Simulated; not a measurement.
# Hf3TiO8: the cell at several levels of theory, part 2 of 3

The system is Hf3TiO8 (tetragonal host), a generated structure that needn't be the ground state.

Plane waves. The steps go on from the part before.

### Step 3. r2SCAN: cell and atoms

Start: the result of step 2.

Input file input.yaml:

```yaml
crystal:
  lattice:
    - [3.541056595, 0.0, 0.0]
    - [0.0, 7.1523222638, 0.0]
    - [0.0, 0.0, 5.2947427832]
  atoms:
    - { symbol: Hf, position: [0.5, 0.2474573352, 0.4971143049] }
    - { symbol: Hf, position: [0.0, 0.0, -0.0105713264] }
    - { symbol: O, position: [0.5, 0.0, 0.2914150265] }
    - { symbol: O, position: [0.0, 0.2600644819, 0.1773278238] }
    - { symbol: O, position: [0.0, 0.2474133013, 0.6866839352] }
    - { symbol: O, position: [0.5, 0.0, 0.7950142627] }
    - { symbol: Hf, position: [0.5, 0.7525426648, 0.4971143049] }
    - { symbol: Ti, position: [0.0, 0.5, 0.013227177] }
    - { symbol: O, position: [0.5, 0.5, 0.3356551987] }
    - { symbol: O, position: [0.0, 0.7399355181, 0.1773278238] }
    - { symbol: O, position: [0.0, 0.7525866987, 0.6866839352] }
    - { symbol: O, position: [0.5, 0.5, 0.8530075336] }
kpoints:
  mp_grid: { grid: [6, 4, 4] }
hamiltonian:
  xc: r2scan
scf:
  occupations: { method: fermi_dirac, width: 0.02 }
relax:
  f_tol: 0.005
  cell: {}
output:
  write_density: true
  write_potential: true
  elf: true
  volumetric_format: npy
```

The program printed:

```text
Engine: dft, x86_64-unknown-linux-gnu
Pseudopotentials: kind: paw
Pseudopotential: Hf, paw, valence charge 26, recommended cutoff 500 eV (meta_gga), Hf.paw
Pseudopotential: O, paw, valence charge 6, recommended cutoff 500 eV (meta_gga), O.paw
Pseudopotential: Ti, paw, valence charge 12, recommended cutoff 500 eV (meta_gga), Ti.paw
Functional definition: r2SCAN
  parameter k0 = 0.174
  parameter k1 = 0.065
  parameter a1 = 4.9479
  exchange = r2scan_x(k0 = k0, k1 = k1, a1 = a1)
  correlation = r2scan_c
Crystal: 12 atoms, lattice volume = 134.099 Å³
Basis set: ecut = 500 eV, 3441 PW (Γ), exchange–correlation on 108×216×160 points (64 copies of the dense FFT grid, shifted against one another)
Bands: 83, of which v1, the nominal top of the filled ones, is band 69 counted from 1 (68 counted from 0)
Symmetry: 4 space group operations
Space group: Pmm2 (ITA 25), of the structure as read, at distance tolerance 5.1e-5 Å
k-points: 36 of 96 (time reversal used)
Non-local potential: Hf, projectors of the file, l = 0: 3, l = 1: 2, l = 2: 2, l = 3: 3
Non-local potential: O, projectors of the file, l = 0: 2, l = 1: 2, l = 2: 1
Non-local potential: Ti, projectors of the file, l = 0: 3, l = 1: 2, l = 2: 3, l = 3: 1
PAW form: soft (Blöchl's): semilocal exchange-correlation on the pseudo side does not see the compensation charge
PAW frozen core: Hf, regenerated for the run's functional (the file was generated under x = pbe(κ = 0.804, μ = 0.2195149727645171), c = pbe(β = 0.06672455060314922))
PAW frozen core: O, regenerated for the run's functional (the file was generated under x = pbe(κ = 0.804, μ = 0.2195149727645171), c = pbe(β = 0.06672455060314922))
PAW frozen core: Ti, regenerated for the run's functional (the file was generated under x = pbe(κ = 0.804, μ = 0.2195149727645171), c = pbe(β = 0.06672455060314922))
PAW one-centre angular grid: Hf, 974 points (default); XC on 160 Gauss nodes
PAW one-centre angular grid: O, 302 points (default); XC on 160 Gauss nodes
PAW one-centre angular grid: Ti, 590 points (default); XC on 160 Gauss nodes
Initial density: superposition of atomic densities (neutral atoms: chi_scale 0, normalization atom), corrected by the library's trained network
Initial wavefunctions: pseudopotential atomic-orbital guess
Functional: x = r2scan, c = r2scan; τ floored in thin density (d = 2e-4 eV/Å³)
SCF iter   1: F=—  HF=-54274.325964 eV  |F-HF|=—  |Δ(HF+E_count)|=         —  Δρ=1.76e-2  dr2=5.13e-1  dr2_τ=8.13e-1  ethr=1.77e-3  ⟨swp⟩=6.0  Hψ=9492  notcnv=0  defer=96
preconditioner: auto → Resta (q_TF=auto, 2.741 Å⁻¹)  ε∞=5.0  [insulator: Δε(μ)=3.542 eV  Ē_g=18.343 eV  σ=0.020 eV  W_gap=1.00  n_scr=44 (ndim 8)  ℏωp=36.6 eV  f_vac=0.051  D(μ)=0.00/eV (n_scr^D=0)  ε∞_Penn≈5.0]
SCF iter   2: F=—  HF=-54274.472957 eV  |F-HF|=—  |Δ(HF+E_count)|=   1.47e-1  Δρ=8.50e-3  dr2=6.52e-2  dr2_τ=2.26e-2  ethr=3.71e-4  ⟨swp⟩=3.0  Hψ=6144  notcnv=0  defer=346
SCF iter   3: F=—  HF=-54274.468416 eV  |F-HF|=—  |Δ(HF+E_count)|=   4.54e-3  Δρ=3.93e-3  dr2=1.21e-2  dr2_τ=1.67e-3  ethr=4.73e-5  ⟨swp⟩=2.9  Hψ=5235  notcnv=0  defer=346
SCF iter   4: F=—  HF=-54274.469482 eV  |F-HF|=—  |Δ(HF+E_count)|=   1.07e-3  Δρ=1.70e-3  dr2=2.53e-3  dr2_τ=4.68e-4  ethr=8.75e-6  ⟨swp⟩=2.0  Hψ=4191  notcnv=0  defer=346
SCF iter   5: F=—  HF=-54274.469614 eV  |F-HF|=—  |Δ(HF+E_count)|=   1.32e-4  Δρ=2.74e-4  dr2=8.42e-5  dr2_τ=1.94e-5  ethr=1.83e-6  ⟨swp⟩=2.0  Hψ=4532  notcnv=0  defer=346
SCF iter   6: F=—  HF=-54274.468817 eV  |F-HF|=—  |Δ(HF+E_count)|=   7.97e-4  Δρ=1.57e-4  dr2=2.27e-5  dr2_τ=2.97e-6  ethr=6.10e-8  ⟨swp⟩=2.0  Hψ=5435  notcnv=0  defer=346
SCF iter   7: F=—  HF=-54274.468827 eV  |F-HF|=—  |Δ(HF+E_count)|=   1.08e-5  Δρ=7.17e-5  dr2=7.56e-6  dr2_τ=6.99e-7  ethr=1.64e-8  ⟨swp⟩=2.0  Hψ=3728  notcnv=0  defer=346
SCF iter   8: F=—  HF=-54274.468826 eV  |F-HF|=—  |Δ(HF+E_count)|=   1.31e-6  Δρ=1.74e-5  dr2=4.91e-7  dr2_τ=5.22e-8  ethr=5.48e-9  ⟨swp⟩=2.0  Hψ=4523  notcnv=0  defer=346
SCF iter   9: F=—  HF=-54274.468826 eV  |F-HF|=—  |Δ(HF+E_count)|=   5.04e-8  Δρ=1.48e-5  dr2=3.28e-7  dr2_τ=2.15e-8  ethr=7.25e-11  ⟨swp⟩=10.6  Hψ=30449  notcnv=0
SCF iter  10: F=-54274.468826 eV  HF=-54274.468826 eV  |F-HF|=1.22e-8  |Δ(HF+E_count)|=   5.27e-8  Δρ=3.52e-6  dr2=1.90e-8  dr2_τ=2.21e-9  ethr=7.25e-11  ⟨swp⟩=6.0  Hψ=19150  notcnv=0
SCF 1 converged in 10 iterations: F = -54274.468826 eV  dr2 = 1.90e-8
relax step   1: F+E_penalty+E_count = -54274.46882617 eV  Δ(F+E_penalty+E_count) = +0.000e0 eV  max|allowed force component| = 1.261e-1 eV/Å  Δτ_max = 0.0000 Å  P = -5.752 GPa  Ω = 134.099 Å³  (10 SCF iters, dr2 threshold 1.00e-7 eV, accepted)
[... from here on, the SCF cycles and remarks between the steps are left out ...]
relax step   2: F+E_penalty+E_count = -54274.53043712 eV  Δ(F+E_penalty+E_count) = -6.161e-2 eV  max|allowed force component| = 2.148e-1 eV/Å  Δτ_max = 0.0234 Å  P = +1.261 GPa  Ω = 129.855 Å³  energy of the carried Pulay correction = +2.369e-3 eV  (8 SCF iters, dr2 threshold 1.20e-6 eV, accepted)
relax step   3: F+E_penalty+E_count = -54274.53465207 eV  Δ(F+E_penalty+E_count) = -4.215e-3 eV  max|allowed force component| = 7.025e-2 eV/Å  Δτ_max = 0.0143 Å  P = +0.138 GPa  Ω = 130.377 Å³  energy of the carried Pulay correction = +2.074e-3 eV  (6 SCF iters, dr2 threshold 1.20e-6 eV, accepted)
relax step   4: F+E_penalty+E_count = -54274.53550895 eV  Δ(F+E_penalty+E_count) = -8.569e-4 eV  max|allowed force component| = 5.318e-2 eV/Å  Δτ_max = 0.0047 Å  P = -0.074 GPa  Ω = 130.396 Å³  energy of the carried Pulay correction = +2.063e-3 eV  (5 SCF iters, dr2 threshold 4.68e-7 eV, accepted)
relax step   5: F+E_penalty+E_count = -54274.53523288 eV  Δ(F+E_penalty+E_count) = +2.761e-4 eV  max|allowed force component| = 1.272e-1 eV/Å  Δτ_max = 0.0261 Å  P = -0.109 GPa  Ω = 130.045 Å³  energy of the carried Pulay correction = +2.262e-3 eV  (7 SCF iters, dr2 threshold 1.77e-7 eV, rejected (line search))
relax step   6: F+E_penalty+E_count = -54274.53646348 eV  Δ(F+E_penalty+E_count) = -9.545e-4 eV  max|allowed force component| = 2.992e-2 eV/Å  Δτ_max = 0.0127 Å  P = -0.003 GPa  Ω = 130.185 Å³  energy of the carried Pulay correction = +2.182e-3 eV  (11 SCF iters, accepted)
relax step   7: F+E_penalty+E_count = -54274.53666940 eV  Δ(F+E_penalty+E_count) = -2.059e-4 eV  max|allowed force component| = 1.983e-2 eV/Å  Δτ_max = 0.0054 Å  P = -0.005 GPa  Ω = 130.137 Å³  energy of the carried Pulay correction = +2.209e-3 eV  (6 SCF iters, dr2 threshold 5.59e-8 eV, accepted)
relax step   8: F+E_penalty+E_count = -54274.53666420 eV  Δ(F+E_penalty+E_count) = +5.201e-6 eV  max|allowed force component| = 2.712e-2 eV/Å  Δτ_max = 0.0030 Å  P = -0.011 GPa  Ω = 130.117 Å³  energy of the carried Pulay correction = +2.221e-3 eV  (6 SCF iters, dr2 threshold 2.46e-8 eV, rejected (line search))
relax step   9: F+E_penalty+E_count = -54274.53670901 eV  Δ(F+E_penalty+E_count) = -3.961e-5 eV  max|allowed force component| = 1.143e-3 eV/Å  Δτ_max = 0.0013 Å  P = -0.001 GPa  Ω = 130.128 Å³  energy of the carried Pulay correction = +2.215e-3 eV  (8 SCF iters, accepted)
relax step  10: F+E_penalty+E_count = -54274.53427846 eV  Δ(F+E_penalty+E_count) = +2.431e-3 eV  max|allowed force component| = 1.256e-3 eV/Å  Δτ_max = 0.0000 Å  P = +0.016 GPa  Ω = 130.128 Å³  stress off target by 2.19e-2 GPa  SCF on the basis re-selected at this cell (its energy is not comparable with the rows above)  (6 SCF iters)
basis re-selected at this cell: Δ(F+E_penalty+E_count) = +2.431e-3 eV, ΔP = +0.018 GPa vs the last step (what re-selecting the basis moved, of the pressure what is left beyond the Pulay correction that the steps carried, after the strain that the cell walked since its last selection, with what the two solves' SCF thresholds leave and, on support functions, any second-order correction that the steps lacked; it is no measure of the basis error at this ecutwfc). This SCF's stress stands 2.19e-2 GPa from its target on what of the cell is left free (relax.cell.stress_tol is 5.00e-2 GPa) and its largest allowed force component is 1.26e-3 eV/Å (relax.f_tol is 5.00e-3 eV/Å): within both
SCF converged after 6 iterations
Free energy (F): -54274.534278 eV
Harris-Foulkes:  -54274.534278 eV  (|F-HF|=5.82e-11)
Internal energy: -54274.534278 eV  (E = F + TS)
E sigma→0 (E₀):  -54274.534278 eV
Fermi energy:    14.972104 eV
--- Per-component energies (eV) ---
  E_band       = -220.488490
  E_kinetic    = 2952.239756
  E_local      = -19860.209381  (includes V_loc(G=0)·N_el)
  E_nonlocal   = -3359.549651
  E_hartree    = 9003.352560
  E_xc         = -1535.066330
  E_vxc        = -1863.490667  (∫ρ·V_xc dr)
  E_paw        = -23189.484170  (= ΣΔE_a)
  E_vpaw       = 3797.937644  (= ΣTr[D̂ρ^β])
  E_aug_tail   = 0.008237  (compensation charges beyond the density's cutoff)
  E_vtau       = 105.870152  (kinetic-family band-sum trace: ∫τ·v_τ [+ j·A + Jᵃ·Aᵃ] dr)
  E_ewald      = -18286.280881
  E_core_change = 0.455581  (= ΣΔE_core)
  E_smearing   = -0.000000  (= −TS)
  E_closure    = -0.000000  (closes the sum)
  Σ components = -54274.534278   (vs F -54274.534278, Δ=0.00e0)
--- Forces (eV/Å), atoms counted from 1 ---
  atom   1  Hf     0.00000000    -0.00003377    -0.00043555
  atom   2  Hf     0.00000000     0.00000000    -0.00054181
  atom   3  O     -0.00000000     0.00000000    -0.00011945
  atom   4  O      0.00000000     0.00070604     0.00070812
  atom   5  O      0.00000000     0.00112691    -0.00013641
  atom   6  O      0.00000000    -0.00000000     0.00109089
  atom   7  Hf     0.00000000     0.00003377    -0.00043555
  atom   8  Ti     0.00000000    -0.00000000    -0.00125211
  atom   9  O     -0.00000000     0.00000000     0.00040871
  atom  10  O      0.00000000    -0.00070604     0.00070812
  atom  11  O      0.00000000    -0.00112691    -0.00013641
  atom  12  O      0.00000000    -0.00000000     0.00019197
  max |Σ_I F_I| component: 5.05e-5 eV/Å
--- Stress (GPa, compression-positive) ---
        0.010432       0.000000       0.000000
        0.000000       0.016760      -0.000000
        0.000000      -0.000000       0.021883
  P = ⅓ Tr σ = 0.0164 GPa (0.164 kbar)
--- Band table (eV; the first three rows and the last of 36) ---
  k-point 0: bands = ["-48.7071", "-48.4002", "-48.3937", "-45.5318", "-20.7381", "-20.6984", "-20.5780", "-16.9563", "-16.7796", "-16.7601", "-16.6587", "-16.5582", "-16.5380", "-16.3849", "-16.3746", "-16.3652", "-5.8118", "-4.5510", "-4.5236", "-4.0992", "-4.0507", "-3.8312", "-3.8219", "-3.3876", "2.9345", "2.9431", "2.9447", "2.9619", "2.9661", "2.9825", "2.9969", "3.2353", "3.2541", "3.2543", "3.2585", "3.2597", "3.2754", "3.2836", "3.2869", "3.2882", "3.2925", "3.2968", "3.3113", "3.3133", "3.3794", "8.0576", "8.4100", "8.5421", "8.7085", "8.8238", "8.9507", "9.9499", "9.9913", "10.1619", "10.2015", "10.5460", "10.6205", "10.9805", "11.0994", "11.6196", "11.6981", "11.7418", "11.9856", "12.1445", "12.8018", "13.0180", "13.1669", "13.2332", "13.3090", "16.6719", "16.8589", "18.0333", "18.2733", "18.9134", "19.0043", "19.2064", "19.3083", "19.7983", "19.9549", "20.1610", "20.6428", "21.2943", "22.0300"]
[... 3 lines left out ...]
--- Relaxed structure (9 steps of the walk, 7 accepted, 1 SCFs on fresh bases) ---
  F+E_penalty+E_count = -54274.53427846 eV   max|allowed force component| = 1.256e-3 eV/Å   (the final SCF, on the basis selected at the relaxed cell)
  cell:  # Å, volume = 130.1279 Å³
    - [3.5223628687391333, 3.074724494879333e-18, -4.163722450088368e-35]
    - [6.210412025277631e-18, 7.078203522576375, -3.3639998662660086e-34]
    - [-6.225780018591656e-35, -2.4903120074366625e-34, 5.219313713362946]
  atoms:
    - { symbol: Hf, position: [0.5, 0.24896627473952768, 0.49864743123577904] }
    - { symbol: Hf, position: [2.1480651290796105e-33, 1.5158743307372152e-20, -0.008945553454857666] }
    - { symbol: O, position: [0.5, 1.5158743307372398e-20, 0.2918656050914477] }
    - { symbol: O, position: [-1.1421353542287398e-20, 0.2601663464649154, 0.1804421542637967] }
    - { symbol: O, position: [-2.4758221258793293e-19, 0.2496214331359246, 0.6903238191346214] }
    - { symbol: O, position: [0.5, 1.515874330737232e-20, 0.7943776989180664] }
    - { symbol: Hf, position: [0.5, 0.7510337252604722, 0.49864743123577904] }
    - { symbol: Ti, position: [-9.627790227668673e-34, 0.5, 0.01052047059635285] }
    - { symbol: O, position: [0.5, 0.5, 0.32801239253060077] }
    - { symbol: O, position: [1.1421353542286345e-20, 0.7398336535350847, 0.1804421542637967] }
    - { symbol: O, position: [2.4758221258792985e-19, 0.7503785668640753, 0.6903238191346214] }
    - { symbol: O, position: [0.5, 0.5, 0.8453425769499966] }
```

It took 2 min on 1 × NVIDIA H100 80GB HBM3 with 2 threads of AMD EPYC 7R13 (Zen 3), shared host; peak host memory 1.4 GiB.

The path of the relaxation:

| step | energy change (meV/atom) | largest force (eV/Å) | pressure (GPa) | volume (Å³/atom) |
| --- | --- | --- | --- | --- |
| 1 | 0.0 | 0.1261 | -5.75 | 11.175 |
| 2 | -5.1 | 0.2148 | 1.26 | 10.821 |
| 3 | -5.5 | 0.0702 | 0.14 | 10.865 |
| 4 | -5.6 | 0.0532 | -0.07 | 10.866 |
| 5* | -5.5 | 0.1272 | -0.11 | 10.837 |
| 6 | -5.6 | 0.0299 | 0.00 | 10.849 |
| 7 | -5.7 | 0.0198 | 0.00 | 10.845 |
| 8* | -5.7 | 0.0271 | -0.01 | 10.843 |
| 9 | -5.7 | 0.0011 | 0.00 | 10.844 |
| 10 | -5.5 | 0.0013 | 0.02 | 10.844 |

A star marks a trial step that the optimiser took back.

Step 10 solves the same cell on a plane-wave basis chosen anew, so the energy can jump there without a move.

The table lists every geometry solved, with passes on a fresh basis, whose energies don't compare exactly with the rows above.

|  | before | after | change |
| --- | --- | --- | --- |
| a (Å) | 3.541 | 3.522 | -0.53 % |
| b (Å) | 7.152 | 7.078 | -1.04 % |
| c (Å) | 5.295 | 5.219 | -1.42 % |
| volume (Å³/atom) | 11.175 | 10.844 | -2.96 % |
| shortest distance (Å) | 1.924 | 1.915 | -0.43 % |
| space group | Pmm2 | Pmm2 | same |

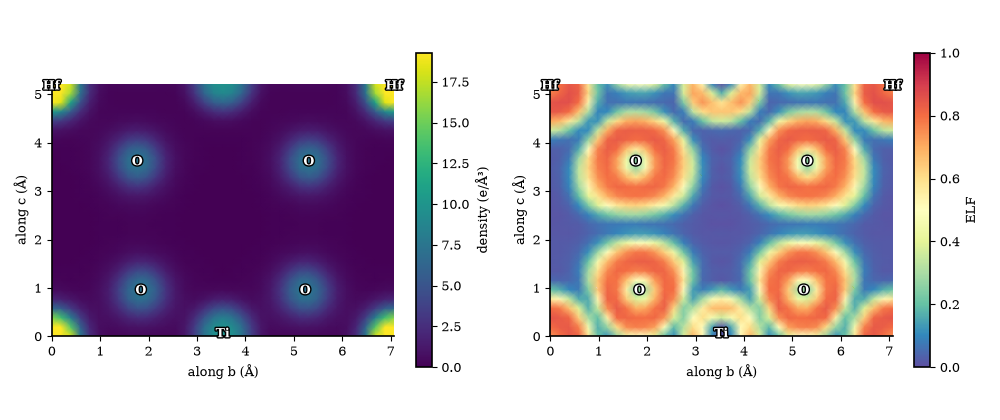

Density (left) and ELF (right) in a lattice plane of the grid's cell (edges 7.08 and 5.22 Å, at 0.000 of the third edge), which holds Hf and O and Ti. Only atoms in the plane are labelled; the density scale stops at 19.28 e/Å³. Both are smooth fields of the valence electrons: close to the nuclei they are not physical.

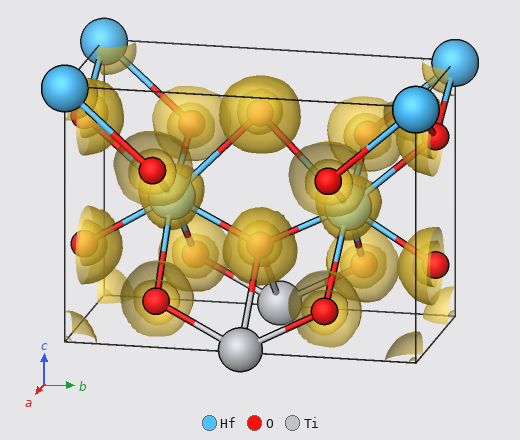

Surface of ELF = 0.78, drawn in one cell.

Maxima of ELF outside the ion cores: 0.84 in the shell around O, 0.6 Å from O.

[end of part 2 of 3]
